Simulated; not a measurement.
# Layer-resolved density of states of Cr₂N(OH)₂ MXene monolayer

The density of states of Cr₂N(OH)₂ MXene monolayer, projected onto the atoms of each layer (PBE-D3(BJ), 18 × 18 k-points in the plane). Symbols along the top name the layers, the dashed line is the Fermi level. The brightest or darkest 1 % of values share one colour.

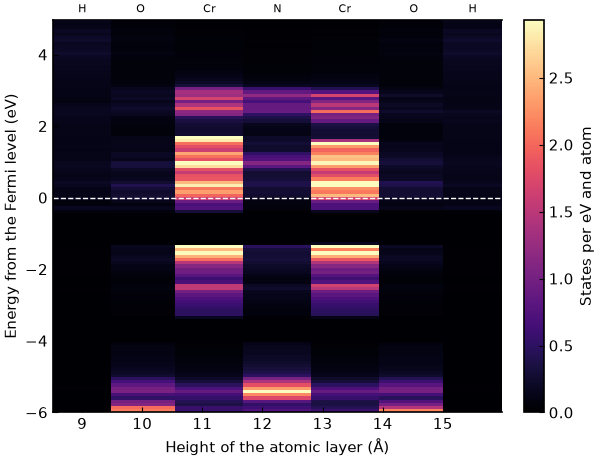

Within 1 eV of the Fermi level the Cr layers at 11.1 and 13.4 Å have the most states, 1.37 per eV and atom, and the H layers at 9.0 and 15.5 Å the fewest, 0.10. Whether such a sheet can be made isn't tested here.

Values given without a source come from calculations.

Run time: 83 s on 2 threads of Intel Xeon Platinum 8375C at 2.90GHz (Ice Lake), shared host (SCF, bands and DOS, PBE-D3(BJ), spin-polarised, Cr2H2NO2, 7 atoms, k-mesh 18×18×1, cutoff 420 eV).
